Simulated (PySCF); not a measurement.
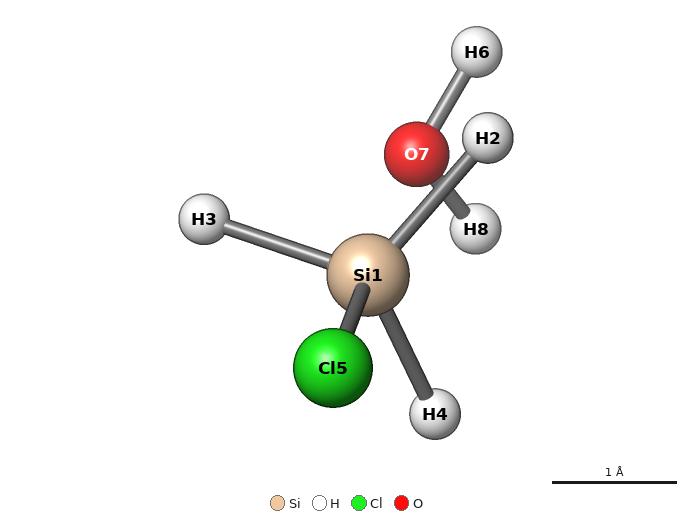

Atoms carry their numbers in the input. The computed structure is the end point of a PBE0-D4/def2-TZVP optimisation. No frequency run is at hand to confirm it as a minimum.

Which atoms are bonded, and how long are the bonds?

```csv
bond,length (Å)
Si1–H2,1.479
Si1–H3,1.475
Si1–H4,1.479
Si1–Cl5,2.076
H6–O7,0.960
O7–H8,0.960
```

The PBE0-D4/def2-TZVP run behind this (8 atoms in its input) took 2.7 min (wall time) on 4 threads of Arm Neoverse V2. The host was shared, so the time is rough.
